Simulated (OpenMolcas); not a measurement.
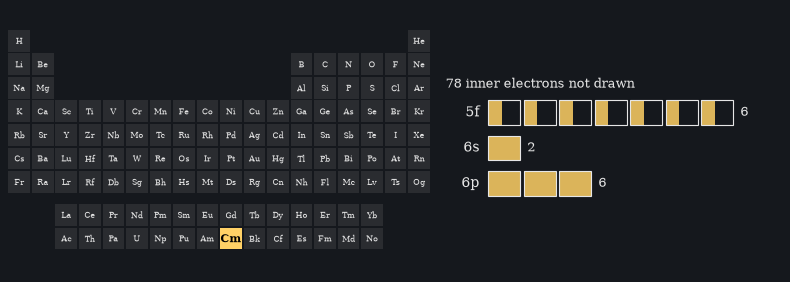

Left, the place of curium in the periodic table; right, the outer shells of the leading configuration of the lowest level: a box for each of the 2l + 1 orbitals, shaded by the share of the shell that is filled, with the electron count at the right.

**Multiconfigurational calculation for Cm⁴⁺ complex (part 1 of 2)**

- system: Cm⁴⁺ with 6 ligands (Br; octahedron, 2.762 Å), embedded in Cs2NaYBr6 by model potentials and point charges, whose field is part of the energies.
- method: state-averaged CASSCF, active space 6 electrons in the shell 5f, basis ANO-RCC-VDZP on the metal and ANO-RCC-VDZP on the ligands, DKH2 scalar Hamiltonian, spin-orbit coupling by RASSI with atomic mean-field integrals (OpenMolcas)

Input:
```
&GATEWAY
Basis set
Cm.ANO-RCC-VDZP.
Cm1 0.0 0.0 0.0 Angstrom
End of basis
Basis set
Br.ANO-RCC-VDZP.
L1 2.762000 0.000000 0.000000 Angstrom
L2 0.000000 2.762000 0.000000 Angstrom
L3 0.000000 0.000000 2.762000 Angstrom
End of basis
Basis set
Na.EMB-AIMP.Al-Abdalla.7s4p.1s1p.ECP.Cs2NaYBr6.
PseudoCharge
* 3 symmetry-unique lattice sites within 7.6 angstrom
End of basis
Basis set
Cs.EMB-AIMP.Al-Abdalla.0s.0s.ECP.Cs2NaYBr6.
PseudoCharge
* 4 symmetry-unique lattice sites within 7.6 angstrom
End of basis
Basis set
Br.EMB-AIMP.Al-Abdalla.0s.0s.ECP.Cs2NaYBr6.
PseudoCharge
* 12 symmetry-unique lattice sites within 7.6 angstrom
End of basis
Symmetry
XYZ
AngMom=0.0 0.0 0.0
AMFI
RICD
XField
1570 Angstrom 0
* Evjen-weighted lattice charges
&SEWARD
&RASSCF
FileOrb=start.orb
Symmetry=1
Spin=7
nActEl=6 0 0
Inactive=75 76
Ras2=0 7
CIRoot=7 7 1
SDav=7
CIMx=300
Iter=150 100
PrWF=0.3
OrbListing=Nothing
MaxOrb=0
LevShft=1.0
>>> COPY $Project.JobIph JOB001
&RASSCF
FileOrb=start.orb
Symmetry=1
Spin=5
nActEl=6 0 0
Inactive=75 76
Ras2=0 7
CIRoot=140 140 1
SDav=140
CIMx=300
Iter=150 100
PrWF=0.3
OrbListing=Nothing
MaxOrb=0
CIOnly
LevShft=1.0
>>> COPY $Project.JobIph JOB002
&RASSCF
FileOrb=start.orb
Symmetry=1
Spin=3
nActEl=6 0 0
Inactive=75 76
Ras2=0 7
CIRoot=162 162 1
SDav=588
CIMx=300
Iter=150 100
PrWF=0.3
OrbListing=Nothing
MaxOrb=0
CIOnly
LevShft=1.0
>>> COPY $Project.JobIph JOB003
&RASSCF
FileOrb=start.orb
Symmetry=1
Spin=1
nActEl=6 0 0
Inactive=75 76
Ras2=0 7
CIRoot=162 162 1
SDav=490
CIMx=300
Iter=150 100
PrWF=0.3
OrbListing=Nothing
MaxOrb=0
CIOnly
LevShft=1.0
>>> COPY $Project.JobIph JOB004
&RASSI
NrOfJobIphs=3 7 88 73
1 2 3 4 5 6 7
1 2 3 4 5 6 7 8 9 10 11 12 13 14 15 16 17 18 19 20 21 22 23 24 25 26 27
28 29 30 31 32 33 34 35 36 37 38 39 40 41 42 43 44 45 46 47 48 49 50 51
52 53 54 55 56 57 58 59 60 61 62 63 64 65 66 67 68 69 70 71 72 73 74 75
76 77 78 79 80 81 82 83 84 85 86 87 88
1 2 3 4 5 6 7 8 9 10 11 12 13 14 15 16 17 18 19 20 21 22 23 24 25 26 27
28 29 30 31 32 33 34 35 36 37 38 39 40 41 42 43 44 45 46 47 48 49 50 51
52 53 54 55 56 57 58 59 60 61 62 63 64 65 66 67 68 69 70 71 72 73
IphNames
JOB001
JOB002
JOB003
EJob
SpinOrbit
DIPRint=1.0
SOCoupling=1000.0
Subsets=2
Property=9
'ANGMOM' 1 'ANGMOM' 2 'ANGMOM' 3 'MLTPL  1' 1 'MLTPL  1' 2 'MLTPL  1' 3
'AMFI' 1 'AMFI' 2 'AMFI' 3
SOProperty=3
'ANGMOM' 1 'ANGMOM' 2 'ANGMOM' 3
```

The file start.orb holds starting orbitals from an earlier step. A driver script formed the levels outside the program, from RASSI's spin-orbit matrix and the active-space energies, averaged over the components of each term or state.

Hardware: 1 thread of Arm Neoverse V1, 24 GiB of memory available, shared host.

Launched with:
```bash
OMP_NUM_THREADS=1 MOLCAS_MEM=2457 MOLCAS_PROJECT=a pymolcas a.inp > a.log  # once for each step of the input, in one work folder
```

The program's output (extracts):
```
--- SEWARD ---
Basis set label: CM.ANO-RCC...8S7P5D3F1G.

      Electronic valence basis set:
      ------------------
      Associated Effective Charge  96.000000 au
      Associated Actual Charge     96.000000 au
      Nuclear Model: Point charge

      Shell  nPrim  nBasis  Cartesian Spherical Contaminant
         s      26       8        X
         p      23       7        X
         d      17       5                 X
         f      13       3                 X
         g       5       1                 X
                  Relativistic Douglas-Kroll-Hess integrals:
                    - DKH order of Hamiltonian: 2
                    - DKH order of Properties : 0
                  Atomic mean-field integrals
--- RASSCF ---
Wave function specifications:
      -----------------------------

      Number of closed shell electrons         302
      Number of electrons in active shells       6
      Max number of holes in RAS1 space          0
      Max nr of electrons in RAS3 space          0
      Number of inactive orbitals              151
      Number of active orbitals                  7
      Number of secondary orbitals             112
      Spin quantum number                      3.0
      State symmetry                             1
Orbital specifications:
      -----------------------

      Symmetry species                           1   2
                                                ag  au
      Frozen orbitals                            0   0
      Inactive orbitals                         75  76
      Active orbitals                            0   7
      RAS1 orbitals                              0   0
      RAS2 orbitals                              0   7
      RAS3 orbitals                              0   0
      Secondary orbitals                        60  52
      Deleted orbitals                           0   0
      Number of basis functions                135 135
      Number of CSFs                             7
      Number of root(s) required                 7
      Iter CI   SX   CI       RASSCF       Energy    max ROT     max BLB   max BLB  Level Ln srch  Step   QN
          iter iter root      energy       change     param      element    value   shift minimum  type update
 Nr of preliminary CI iterations:   1
      Total energies have been shifted. Add               -46000.00 au
        1   1   15    0  -817.08440932    0.00E+00  -6.76E-02   21  90 1  3.24E-01*  1.54   0.00    SX    NO
        2   1   16    0  -817.68752278   -6.03E-01*  6.59E-02   70  87 1  2.38E-01*  1.18   0.00    SX    NO
        3   1   15    0  -817.90839076   -2.21E-01* -4.70E-02   70  87 1  1.58E-01*  1.04   0.00    SX    NO
        4   1   15    0  -817.98817134   -7.98E-02* -2.89E-02   70  87 1  9.34E-02*  0.96   0.00    SX    NO
        5   1   14    0  -818.01643478   -2.83E-02* -2.91E-02   70  87 1  5.33E-02*  0.92   2.21    LS   YES
        6   1   14    0  -818.02868983   -1.23E-02* -9.02E-03   22  93 2 -1.51E-02*  0.87   1.20    QN   YES
        7   1   13    0  -818.03192051   -3.23E-03*  4.87E-03   28  96 1  8.06E-03*  0.87   1.56    LS   YES
        8   1   13    0  -818.03239735   -4.77E-04* -1.83E-03   28  96 1  5.42E-03*  0.87   1.04    QN   YES
        9   1   13    0  -818.03281932   -4.22E-04* -1.53E-03   28  90 1 -2.60E-03*  0.87   1.45    QN   YES
       10   1   10    0  -818.03293274   -1.13E-04* -8.02E-04   52  86 1 -1.33E-03*  0.88   1.19    QN   YES
       11   1   10    0  -818.03295020   -1.75E-05* -4.84E-04   52  86 1 -5.83E-04*  0.88   1.43    QN   YES
       12   1   10    0  -818.03295553   -5.33E-06* -1.78E-04   70  87 1 -2.81E-04*  0.88   1.28    QN   YES
       13   1    9    0  -818.03295657   -1.04E-06* -1.35E-04   70  87 1 -2.16E-04*  0.88   1.48    QN   YES
       14   1    8    0  -818.03295689   -3.14E-07*  7.19E-05   70  87 1 -9.50E-05   0.88   1.37    QN   YES
       15   1    7    0  -818.03295697   -8.16E-08*  3.36E-05   70  87 1 -3.15E-05   0.88   1.37    QN   YES
       16   1    7    0  -818.03295699   -2.36E-08*  1.77E-05   61  87 1  1.88E-05   0.88   1.36    QN   YES
       17   1    6    0  -818.03295700   -5.81E-09   8.74E-06   70 121 1 -7.62E-06   0.88   1.39    QN   YES
      Convergence after 17 iterations
       18   1    6    0  -818.03295700   -8.08E-10   8.74E-06   70 121 1 -4.79E-06   0.88   1.39    QN   YES
      Natural orbitals and occupation numbers for root  1
      sym 2:   1.000000   1.000000   1.000000   0.000000   1.000000   1.000000   1.000000
      Natural orbitals and occupation numbers for root  2
      sym 2:   0.000000   1.000000   1.000000   1.000000   1.000000   1.000000   1.000000
      Natural orbitals and occupation numbers for root  3
      sym 2:   1.000000   1.000000   1.000000   1.000000   0.000000   1.000000   1.000000
::    RASSCF root number  1 Total energy: -46818.03782060
::    RASSCF root number  2 Total energy: -46818.03782060
::    RASSCF root number  3 Total energy: -46818.03782060
::    RASSCF root number  4 Total energy: -46818.02986863
::    RASSCF root number  5 Total energy: -46818.02986863
::    RASSCF root number  6 Total energy: -46818.02986863
::    RASSCF root number  7 Total energy: -46818.02763131
--- RASSCF ---
Wave function specifications:
      -----------------------------

      Number of closed shell electrons         302
      Number of electrons in active shells       6
      Max number of holes in RAS1 space          0
      Max nr of electrons in RAS3 space          0
      Number of inactive orbitals              151
      Number of active orbitals                  7
      Number of secondary orbitals             112
      Spin quantum number                      2.0
      State symmetry                             1
Orbital specifications:
      -----------------------

      Symmetry species                           1   2
                                                ag  au
      Frozen orbitals                            0   0
      Inactive orbitals                         75  76
      Active orbitals                            0   7
      RAS1 orbitals                              0   0
      RAS2 orbitals                              0   7
      RAS3 orbitals                              0   0
      Secondary orbitals                        60  52
      Deleted orbitals                           0   0
      Number of basis functions                135 135
      Number of CSFs                           140
      Number of root(s) required               140
      Iter CI   SX   CI       RASSCF       Energy    max ROT     max BLB   max BLB  Level Ln srch  Step   QN
          iter iter root      energy       change     param      element    value   shift minimum  type update
 Nr of preliminary CI iterations:   1
        1   1    0    0-46817.86301477    0.00E+00   0.00E+00   78  85 2 -1.30E-02*  0.00   0.00    SX    NO
      Natural orbitals and occupation numbers for root  1
      sym 2:   1.003185   0.866549   0.701651   0.701214   0.818220   1.003085   0.906095
      Natural orbitals and occupation numbers for root  2
      sym 2:   0.818233   0.866516   0.906080   0.701230   0.701652   1.003096   1.003193
      Natural orbitals and occupation numbers for root  3
      sym 2:   0.701587   0.866277   1.003234   0.818321   0.701415   0.905970   1.003196
::    RASSCF root number  1 Total energy: -46817.94761573
::    RASSCF root number  2 Total energy: -46817.94761573
::    RASSCF root number  3 Total energy: -46817.94761573
::    RASSCF root number  4 Total energy: -46817.94480828
::    RASSCF root number  5 Total energy: -46817.94480827
::    RASSCF root number  6 Total energy: -46817.94001376
::    RASSCF root number  7 Total energy: -46817.94001376
::    RASSCF root number  8 Total energy: -46817.94001376
::    RASSCF root number  9 Total energy: -46817.93940848
::    RASSCF root number 10 Total energy: -46817.93940848
::    RASSCF root number 11 Total energy: -46817.93839338
::    RASSCF root number 12 Total energy: -46817.93839338
::    RASSCF root number 13 Total energy: -46817.93839338
::    RASSCF root number 14 Total energy: -46817.93590987
::    RASSCF root number 15 Total energy: -46817.93590987
::    RASSCF root number 16 Total energy: -46817.93590987
::    RASSCF root number 17 Total energy: -46817.93248542
::    RASSCF root number 18 Total energy: -46817.93241035
::    RASSCF root number 19 Total energy: -46817.93241035
::    RASSCF root number 20 Total energy: -46817.93241035
::    RASSCF root number 21 Total energy: -46817.93221856
::    RASSCF root number 22 Total energy: -46817.93221856
::    RASSCF root number 23 Total energy: -46817.92921735
::    RASSCF root number 24 Total energy: -46817.92921735
::    RASSCF root number 25 Total energy: -46817.92917202
::    RASSCF root number 26 Total energy: -46817.92917202
::    RASSCF root number 27 Total energy: -46817.92917202
::    RASSCF root number 28 Total energy: -46817.92900308
::    RASSCF root number 29 Total energy: -46817.92605061
::    RASSCF root number 30 Total energy: -46817.92605061
--- RASSCF ---
Wave function specifications:
      -----------------------------

      Number of closed shell electrons         302
      Number of electrons in active shells       6
      Max number of holes in RAS1 space          0
      Max nr of electrons in RAS3 space          0
      Number of inactive orbitals              151
      Number of active orbitals                  7
      Number of secondary orbitals             112
      Spin quantum number                      1.0
      State symmetry                             1
Orbital specifications:
      -----------------------

      Symmetry species                           1   2
                                                ag  au
      Frozen orbitals                            0   0
      Inactive orbitals                         75  76
      Active orbitals                            0   7
      RAS1 orbitals                              0   0
      RAS2 orbitals                              0   7
      RAS3 orbitals                              0   0
      Secondary orbitals                        60  52
      Deleted orbitals                           0   0
      Number of basis functions                135 135
      Number of CSFs                           588
      Number of root(s) required               162
      Iter CI   SX   CI       RASSCF       Energy    max ROT     max BLB   max BLB  Level Ln srch  Step   QN
          iter iter root      energy       change     param      element    value   shift minimum  type update
 Nr of preliminary CI iterations:   1
        1   1    0    0-46817.85474844    0.00E+00   0.00E+00   78  85 2 -1.72E-02*  0.00   0.00    SX    NO
      Natural orbitals and occupation numbers for root  1
      sym 2:   1.455500   0.406969   0.399438   0.522443   0.632461   1.376378   1.206810
      Natural orbitals and occupation numbers for root  2
      sym 2:   0.517599   0.392286   1.382887   0.409347   0.642271   1.193899   1.461711
      Natural orbitals and occupation numbers for root  3
      sym 2:   0.518825   0.395655   1.455892   0.638519   0.408429   1.384688   1.197993
::    RASSCF root number  1 Total energy: -46817.87488018
::    RASSCF root number  2 Total energy: -46817.87488018
::    RASSCF root number  3 Total energy: -46817.87488018
::    RASSCF root number  4 Total energy: -46817.87404737
::    RASSCF root number  5 Total energy: -46817.87404737
::    RASSCF root number  6 Total energy: -46817.87356641
::    RASSCF root number  7 Total energy: -46817.87356641
::    RASSCF root number  8 Total energy: -46817.87356641
::    RASSCF root number  9 Total energy: -46817.87346557
::    RASSCF root number 10 Total energy: -46817.87346557
::    RASSCF root number 11 Total energy: -46817.87346557
::    RASSCF root number 12 Total energy: -46817.87345249
::    RASSCF root number 13 Total energy: -46817.87323295
::    RASSCF root number 14 Total energy: -46817.87323295
::    RASSCF root number 15 Total energy: -46817.87323295
::    RASSCF root number 16 Total energy: -46817.87302251
::    RASSCF root number 17 Total energy: -46817.87302251
::    RASSCF root number 18 Total energy: -46817.87302251
::    RASSCF root number 19 Total energy: -46817.87257174
::    RASSCF root number 20 Total energy: -46817.87257174
::    RASSCF root number 21 Total energy: -46817.87257174
::    RASSCF root number 22 Total energy: -46817.87121245
::    RASSCF root number 23 Total energy: -46817.87121245
::    RASSCF root number 24 Total energy: -46817.87081053
::    RASSCF root number 25 Total energy: -46817.87081053
::    RASSCF root number 26 Total energy: -46817.87081053
::    RASSCF root number 27 Total energy: -46817.86995474
::    RASSCF root number 28 Total energy: -46817.86894081
::    RASSCF root number 29 Total energy: -46817.86894081
::    RASSCF root number 30 Total energy: -46817.86894081
--- RASSCF ---
Wave function specifications:
      -----------------------------

      Number of closed shell electrons         302
      Number of electrons in active shells       6
      Max number of holes in RAS1 space          0
      Max nr of electrons in RAS3 space          0
      Number of inactive orbitals              151
      Number of active orbitals                  7
      Number of secondary orbitals             112
      Spin quantum number                      0.0
      State symmetry                             1
Orbital specifications:
      -----------------------

      Symmetry species                           1   2
                                                ag  au
      Frozen orbitals                            0   0
      Inactive orbitals                         75  76
      Active orbitals                            0   7
      RAS1 orbitals                              0   0
      RAS2 orbitals                              0   7
      RAS3 orbitals                              0   0
      Secondary orbitals                        60  52
      Deleted orbitals                           0   0
      Number of basis functions                135 135
      Number of CSFs                           490
      Number of root(s) required               162
      Iter CI   SX   CI       RASSCF       Energy    max ROT     max BLB   max BLB  Level Ln srch  Step   QN
          iter iter root      energy       change     param      element    value   shift minimum  type update
 Nr of preliminary CI iterations:   1
        1   1    0    0-46817.81406426    0.00E+00   0.00E+00   78  85 2 -1.98E-02*  0.00   0.00    SX    NO
      Natural orbitals and occupation numbers for root  1
      sym 2:   0.368966   0.433654   1.486482   0.368966   0.368966   1.486482   1.486482
      Natural orbitals and occupation numbers for root  2
      sym 2:   0.042217   0.658047   1.326453   0.669137   0.665550   1.316150   1.322446
      Natural orbitals and occupation numbers for root  3
      sym 2:   0.678507   0.648650   1.322478   0.043028   0.664758   1.306829   1.335750
::    RASSCF root number  1 Total energy: -46817.84494887
::    RASSCF root number  2 Total energy: -46817.84421836
::    RASSCF root number  3 Total energy: -46817.84421836
::    RASSCF root number  4 Total energy: -46817.84421836
::    RASSCF root number  5 Total energy: -46817.84368011
::    RASSCF root number  6 Total energy: -46817.84368011
::    RASSCF root number  7 Total energy: -46817.84118496
::    RASSCF root number  8 Total energy: -46817.84111983
::    RASSCF root number  9 Total energy: -46817.84111983
::    RASSCF root number 10 Total energy: -46817.84111983
::    RASSCF root number 11 Total energy: -46817.84058138
::    RASSCF root number 12 Total energy: -46817.84058138
::    RASSCF root number 13 Total energy: -46817.84058138
::    RASSCF root number 14 Total energy: -46817.84041840
::    RASSCF root number 15 Total energy: -46817.83819340
::    RASSCF root number 16 Total energy: -46817.83819340
::    RASSCF root number 17 Total energy: -46817.83819340
::    RASSCF root number 18 Total energy: -46817.83776872
::    RASSCF root number 19 Total energy: -46817.83737767
::    RASSCF root number 20 Total energy: -46817.83737767
::    RASSCF root number 21 Total energy: -46817.83737767
::    RASSCF root number 22 Total energy: -46817.83725383
::    RASSCF root number 23 Total energy: -46817.83725383
::    RASSCF root number 24 Total energy: -46817.83725383
::    RASSCF root number 25 Total energy: -46817.83688886
::    RASSCF root number 26 Total energy: -46817.83688886
::    RASSCF root number 27 Total energy: -46817.83666848
::    RASSCF root number 28 Total energy: -46817.83661200
::    RASSCF root number 29 Total energy: -46817.83661200
::    RASSCF root number 30 Total energy: -46817.83661200
```

(Continued in part 2.) Outcome of the run: converged.

The OpenMolcas run behind this (15 atoms in its input) needed 5.8 min of wall time on one thread of Arm Neoverse V1. The machine was shared, so the time is rough.
